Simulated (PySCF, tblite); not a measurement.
# C₂H₆S₂Zn: changes of charge, part 2 of 3

tblite 0.8.0 and PySCF 2.14.0. Atoms count from 0. Earlier steps stand in the parts before.

## Step 7: Relaxing the molecule with GFN2-xTB

This step treats C₂H₆S₂Zn− (doublet).

What the job is given:

```
{"job": {"kind": "relax", "xc": "GFN2-xTB", "basis": "xTB"}, "charge": -1, "multiplicity": 2}
Zn     0.974600     0.429800     0.013700
S      0.994700     0.192500     2.168300
C      0.469500    -1.579000     2.341300
H     -0.564400    -1.711300     1.902100
H      0.416900    -1.802900     3.432300
H      1.150700    -2.273600     1.849800
S      0.857500     0.657400    -2.166600
C     -0.803100     1.417000    -2.350300
H     -1.609200     0.748600    -1.965500
H     -0.979700     1.530500    -3.438800
H     -0.885900     2.401000    -1.886600
```

The program printed:

```text
step      E/eV     max force
  0    -395.37486    4.269
  1    -395.87096    3.580
  2    -396.77636    1.250
  3    -396.97146    1.125
  4    -397.06130    0.982
  5    -397.14889    0.782
  6    -397.24050    0.756
  7    -397.32159    0.751
  8    -397.38144    0.489
  9    -397.40765    0.284
 10    -397.41995    0.248
 11    -397.42574    0.279
 12    -397.43261    0.197
 13    -397.43585    0.139
 14    -397.43773    0.140
 15    -397.43887    0.139
 16    -397.44085    0.135
 17    -397.44338    0.149
 18    -397.44858    0.224
 19    -397.45835    0.303
 20    -397.47460    0.369
 21    -397.48970    0.312
 22    -397.50056    0.198
 23    -397.50485    0.192
 24    -397.50970    0.199
 25    -397.51538    0.187
 26    -397.51546    0.150
 27    -397.51827    0.070
 28    -397.51854    0.043
 29    -397.51899    0.053
 30    -397.51925    0.052
 31    -397.51960    0.051
 32    -397.51984    0.049
 33    -397.52021    0.060
 34    -397.52089    0.105
 35    -397.52222    0.151
 36    -397.52427    0.160
 37    -397.52647    0.120
 38    -397.52830    0.138
 39    -397.53041    0.144
 40    -397.53326    0.197
 41    -397.53758    0.253
 42    -397.54377    0.250
 43    -397.55119    0.212
 44    -397.55808    0.223
 45    -397.56345    0.183
 46    -397.56686    0.181
 47    -397.56765    0.148
 48    -397.56503    0.223
 49    -397.56934    0.062
 50    -397.56957    0.059
 51    -397.57003    0.052
 52    -397.57038    0.046
 53    -397.57066    0.044
 54    -397.57090    0.043
 55    -397.57117    0.040
 56    -397.57153    0.047
 57    -397.57211    0.070
 58    -397.57295    0.093
 59    -397.57394    0.096
 60    -397.57489    0.086
 61    -397.57587    0.083
 62    -397.57687    0.061
 63    -397.57758    0.061
 64    -397.57791    0.035
 65    -397.57802    0.023
 66    -397.57808    0.024
 67    -397.57815    0.021
 68    -397.57822    0.021
 69    -397.57836    0.029
 70    -397.57846    0.280
 71    -397.57837    0.058
 72    -397.57815    0.061
 73    -397.56018    0.464
 74    -397.57987    0.098
 75    -397.58404    0.173
 76    -397.57730    0.074
 77    -397.56011    0.358
 78    -397.57812    0.028
 79    -397.57823    0.018
 80    -397.57831    0.014
 81    -397.57842    0.019
 82    -397.57779    0.044
 83    -397.57880    0.038
 84    -397.60455    0.127
 85    -397.57817    0.041
 86    -397.57668    0.099
 87    -397.57824    0.037
 88    -397.57832    0.035
 89    -397.57820    0.023
 90    -397.57833    0.035
 91    -397.57833    0.037
 92    -397.57830    0.022
 93    -397.58092    0.311
 94    -397.57827    0.054
 95    -397.57828    0.037
 96    -397.57829    0.027
 97    -397.57827    0.029
 98    -397.57831    0.024
 99    -397.57833    0.024
100    -397.57824    0.026
101    -397.57854    0.038
102    -397.57691    0.101
103    -397.57956    0.083
104    -397.60241    0.161
105    -397.58705    0.367
106    -397.60562    0.078
107    -397.60588    0.047
108    -397.60601    0.030
109    -397.60605    0.030
110    -397.60615    0.029
111    -397.60624    0.028
112    -397.60637    0.035
113    -397.60652    0.038
114    -397.60674    0.043
115    -397.60715    0.059
116    -397.60800    0.093
117    -397.60977    0.139
118    -397.61300    0.201
119    -397.61726    0.225
120    -397.62417    0.204
121    -397.63124    0.257
122    -397.63293    0.454
123    -397.64299    0.250
124    -397.64872    0.159
125    -397.65111    0.271
126    -397.65382    0.115
127    -397.65484    0.097
128    -397.65572    0.127
129    -397.65608    0.117
130    -397.65572    0.126
131    -397.65642    0.103
132    -397.65670    0.090
133    -397.65728    0.078
134    -397.65743    0.079
135    -397.65727    0.080
136    -397.65779    0.078
137    -397.65789    0.082
138    -397.65793    0.085
139    -397.65784    0.087
140    -397.65835    0.073
141    -397.65867    0.061
142    -397.65949    0.061
143    -397.66027    0.054
144    -397.66076    0.052
145    -397.66078    0.072
146    -397.66120    0.030
147    -397.66133    0.030
148    -397.66152    0.039
149    -397.66156    0.038
150    -397.66106    0.055
151    -397.66203    0.042
152    -397.66224    0.059
153    -397.66261    0.081
154    -397.66342    0.094
155    -397.66493    0.116
156    -397.65644    0.383
157    -397.66715    0.165
158    -397.66869    0.151
159    -397.66496    0.438
160    -397.67120    0.065
161    -397.67144    0.109
162    -397.67059    0.097
163    -397.67239    0.265
164    -397.67472    0.110
165    -397.67583    0.099
166    -397.67599    0.154
167    -397.67556    0.123
168    -397.67591    0.152
169    -397.67571    0.149
170    -397.67768    0.113
171    -397.67887    0.125
172    -397.68149    0.111
173    -397.68358    0.150
174    -397.68421    0.183
175    -397.68804    0.135
176    -397.69082    0.144
177    -397.67672    0.594
178    -397.69644    0.160
179    -397.69986    0.111
180    -397.69149    0.477
181    -397.70402    0.090
182    -397.70610    0.048
183    -397.70497    0.262
184    -397.70835    0.051
185    -397.70893    0.063
186    -397.70971    0.085
187    -397.71003    0.062
188    -397.71037    0.022
189    -397.71049    0.031
190    -397.71068    0.035
191    -397.71091    0.038
192    -397.71110    0.035
193    -397.71133    0.031
194    -397.71156    0.035
195    -397.71182    0.035
196    -397.71207    0.034
197    -397.71212    0.034
198    -397.71227    0.027
199    -397.71231    0.014
200    -397.71235    0.013
201    -397.71237    0.008
```

Along the way: (not every step is listed)

| step | energy from step 0 (eV) | largest force (eV/Å) |
| --- | --- | --- |
| 0 | 0.0000 | 4.2691 |
| 1 | -0.4961 | 3.5796 |
| 2 | -1.4015 | 1.2502 |
| 3 | -1.5966 | 1.1246 |
| 4 | -1.6864 | 0.9822 |
| 5 | -1.7740 | 0.7825 |
| 6 | -1.8656 | 0.7561 |
| 7 | -1.9467 | 0.7512 |
| 8 | -2.0066 | 0.4895 |
| 26 | -2.1406 | 0.1500 |
| 44 | -2.1832 | 0.2234 |
| 62 | -2.2020 | 0.0608 |
| 80 | -2.2034 | 0.0141 |
| 98 | -2.2034 | 0.0236 |
| 116 | -2.2331 | 0.0928 |
| 134 | -2.2826 | 0.0789 |
| 152 | -2.2874 | 0.0594 |
| 170 | -2.3028 | 0.1131 |
| 188 | -2.3355 | 0.0223 |
| 196 | -2.3372 | 0.0340 |
| 197 | -2.3373 | 0.0341 |
| 198 | -2.3374 | 0.0273 |
| 199 | -2.3374 | 0.0139 |
| 200 | -2.3375 | 0.0130 |
| 201 | -2.3375 | 0.0084 |

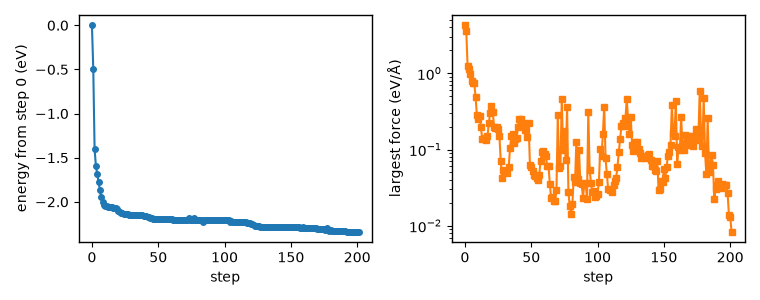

Energy and largest force along the relaxation.

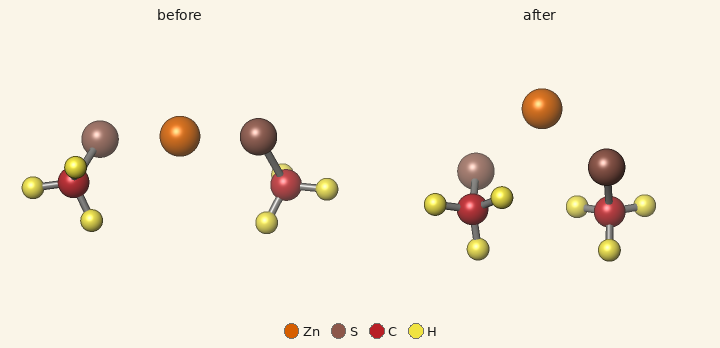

Before and after, at one scale.

Close pairs (by a distance rule), those that changed most:

| bond | before (Å) | after (Å) | change (Å) |
| --- | --- | --- | --- |
| Zn0–S1 | 2.168 | 2.651 | +0.483 |
| Zn0–S6 | 2.195 | 2.648 | +0.452 |
| S1–C2 | 1.856 | 1.812 | -0.044 |
| C2–H3 | 1.131 | 1.090 | -0.041 |
| C7–H8 | 1.116 | 1.090 | -0.026 |
| C2–H4 | 1.115 | 1.091 | -0.024 |
| S6–C7 | 1.835 | 1.812 | -0.023 |
| C7–H9 | 1.109 | 1.090 | -0.018 |

The next job starts from the end point, and lists it.

## Step 8: Infrared spectrum with GFN2-xTB

What the job is given:

```
{"job": {"kind": "ir", "xc": "GFN2-xTB", "basis": "xTB"}, "charge": -1, "multiplicity": 2}
Zn     2.166595     0.950177     0.035697
S      0.481317     0.704255     2.067522
C      0.046041    -0.978834     1.556701
H     -1.029543    -1.108046     1.673923
H      0.570128    -1.696505     2.189048
H      0.321018    -1.141290     0.515216
S      0.924847    -0.078372    -2.064459
C     -0.629396     0.721807    -1.587230
H     -1.424132    -0.023831    -1.593797
H     -0.862172     1.509675    -2.303981
H     -0.543039     1.150977    -0.589017
```

The program printed:

```text
mode    cm-1     km/mol
  1      35.3     18.49
  2      51.9      5.24
  3      67.6      3.59
  4     101.7      0.45
  5     114.2      0.32
  6     121.6      0.70
  7     154.4      1.02
  8     196.8     42.38
  9     198.0     81.06
 10     730.3      7.89
 11     731.8      8.93
 12     939.2      0.32
 13     944.2      0.07
 14     954.5      0.47
 15     956.2      0.09
 16    1323.0     17.80
 17    1326.7     13.77
 18    1460.6      0.61
 19    1470.1      0.53
 20    1480.7      2.17
 21    1483.5      0.83
 22    2955.8     23.72
 23    2958.5     28.90
 24    2962.8     39.41
 25    2969.1      8.74
 26    2977.2     25.87
 27    2979.8     54.27
ZPE 195.264  H(298)-E 223.080  G(298)-E 98.822 kJ/mol  S 416.76 J/(mol K)
```

Which atoms move in the most intense modes:

| cm⁻¹ | km/mol | atoms |
| --- | --- | --- |
| 35 | 18.5 | S1 25 %, S6 24 %, Zn0 14 %, C2 13 % |
| 197 | 42.4 | S1 65 %, Zn0 24 % |
| 198 | 81.1 | S6 62 %, Zn0 27 % |
| 2956 | 23.7 | H10 46 %, H4 34 % |
| 2958 | 28.9 | H4 51 %, H10 37 % |
| 2963 | 39.4 | H9 72 %, H8 10 % |
| 2977 | 25.9 | H8 71 %, H3 12 %, H9 12 % |
| 2980 | 54.3 | H3 77 %, H8 12 % |

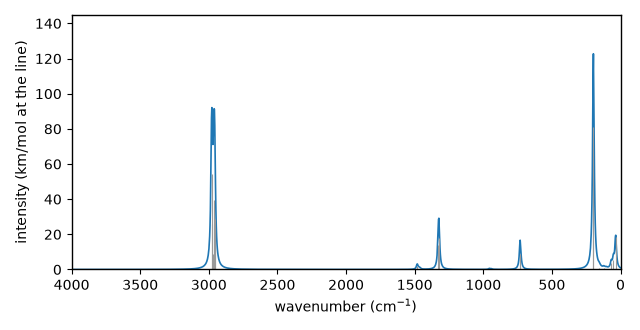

The infrared spectrum from these modes, unscaled. Lines are broadened to a width of 14 cm⁻¹ (Lorentzian).

## Step 9: Relaxing the molecule at PBE-D3(BJ)/ma-def2-SVP

This step treats C₂H₆S₂Zn− (doublet).

What the job is given:

```
{"job": {"xc": "PBE", "basis": "ma-def2-SVP", "d3": "d3bj", "grid": 1, "kind": "geom"}, "charge": -1, "multiplicity": 2}
Zn     0.958331     0.435954     0.018935
S      1.005453     0.183846     2.191361
C      0.452034    -1.571392     2.338095
H     -0.561935    -1.725872     1.922676
H      0.420168    -1.799079     3.420939
H      1.161733    -2.271853     1.858548
S      0.857118     0.651529    -2.155565
C     -0.814546     1.407964    -2.355336
H     -1.618169     0.755473    -1.964232
H     -0.970382     1.533130    -3.444128
H     -0.878988     2.404971    -1.879745
```

The program printed:

```text
step   0  E = -2654.38355433  max force = 0.017427
step   1  E = -2654.38915237  max force = 0.006653
step   2  E = -2654.38748373  max force = 0.024391
step   3  E = -2654.39303478  max force = 0.010213
step   4  E = -2654.39515120  max force = 0.007188
step   5  E = -2654.39752860  max force = 0.012331
step   6  E = -2654.40014822  max force = 0.014077
step   7  E = -2654.40336865  max force = 0.012359
step   8  E = -2654.40560798  max force = 0.008022
step   9  E = -2654.39746137  max force = 0.040108
step  10  E = -2654.40601394  max force = 0.009393
step  11  E = -2654.40672279  max force = 0.006796
step  12  E = -2654.40658671  max force = 0.012149
step  13  E = -2654.40711548  max force = 0.002371
step  14  E = -2654.40725869  max force = 0.003317
step  15  E = -2654.40736419  max force = 0.007680
step  16  E = -2654.40754385  max force = 0.006399
step  17  E = -2654.40755654  max force = 0.006431
step  18  E = -2654.40779903  max force = 0.002663
step  19  E = -2654.40792983  max force = 0.002091
step  20  E = -2654.40805716  max force = 0.001233
step  21  E = -2654.40818430  max force = 0.001139
step  22  E = -2654.40828846  max force = 0.000876
step  23  E = -2654.40835457  max force = 0.002393
step  24  E = -2654.40838450  max force = 0.002183
step  25  E = -2654.40829040  max force = 0.006472
step  26  E = -2654.40843115  max force = 0.001320
step  27  E = -2654.40841856  max force = 0.001350
step  28  E = -2654.40842448  max force = 0.000363
step  29  E = -2654.40841679  max force = 0.000329
step  30  E = -2654.40841251  max force = 0.000318
step  31  E = -2654.40841097  max force = 0.000309
optimisation converged
```

Wall time 4 min (1 thread of AMD EPYC 9R45, shared host); peak memory 0.55 GiB.

Along the way: (the energy doesn't fall at every step)

| step | energy from step 0 (eV) | largest force component (eV/Å) |
| --- | --- | --- |
| 0 | 0.0000 | 0.8961 |
| 1 | -0.1523 | 0.3421 |
| 2 | -0.1069 | 1.2542 |
| 3 | -0.2580 | 0.5252 |
| 4 | -0.3156 | 0.3696 |
| 5 | -0.3803 | 0.6341 |
| 6 | -0.4515 | 0.7239 |
| 7 | -0.5392 | 0.6355 |
| 8 | -0.6001 | 0.4125 |
| 9 | -0.3784 | 2.0624 |
| 10 | -0.6112 | 0.4830 |
| 11 | -0.6304 | 0.3495 |
| 12 | -0.6267 | 0.6247 |
| 13 | -0.6411 | 0.1219 |
| 14 | -0.6450 | 0.1706 |
| 15 | -0.6479 | 0.3949 |
| 16 | -0.6528 | 0.3290 |
| 17 | -0.6531 | 0.3307 |
| 18 | -0.6597 | 0.1369 |
| 19 | -0.6633 | 0.1075 |
| 20 | -0.6668 | 0.0634 |
| 21 | -0.6702 | 0.0586 |
| 22 | -0.6730 | 0.0450 |
| 23 | -0.6748 | 0.1231 |
| 24 | -0.6757 | 0.1123 |
| 25 | -0.6731 | 0.3328 |
| 26 | -0.6769 | 0.0679 |
| 27 | -0.6766 | 0.0694 |
| 28 | -0.6768 | 0.0187 |
| 29 | -0.6765 | 0.0169 |
| 30 | -0.6764 | 0.0164 |
| 31 | -0.6764 | 0.0159 |

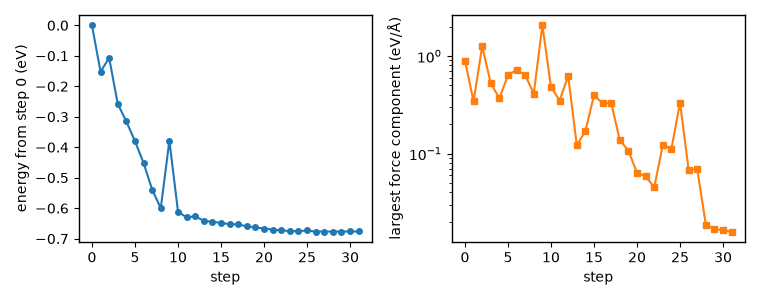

Energy and force, step by step.

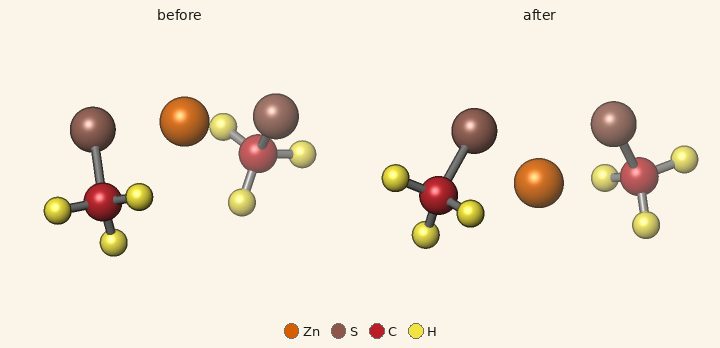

Before and after, at one scale.

Distances of close pairs at the start and the end, largest changes first:

| bond | before (Å) | after (Å) | change (Å) |
| --- | --- | --- | --- |
| Zn0–S6 | 2.188 | 2.327 | +0.139 |
| Zn0–S1 | 2.188 | 2.326 | +0.138 |
| S1–C2 | 1.846 | 1.838 | -0.008 |
| S6–C7 | 1.846 | 1.839 | -0.007 |
| C7–H10 | 1.107 | 1.110 | +0.004 |
| C7–H8 | 1.107 | 1.110 | +0.004 |
| C2–H5 | 1.106 | 1.110 | +0.004 |
| C2–H3 | 1.107 | 1.110 | +0.004 |

The next job starts from the end point, and lists it.

| at the end point | value |
| --- | --- |
| point group (found at 0.08 Å tolerance) | C2 |
| rotational constants (GHz, main isotopes) | 7.491, 0.857, 0.783 |
| ⟨S²⟩ | 0.752 |

[end of part 2 of 3]
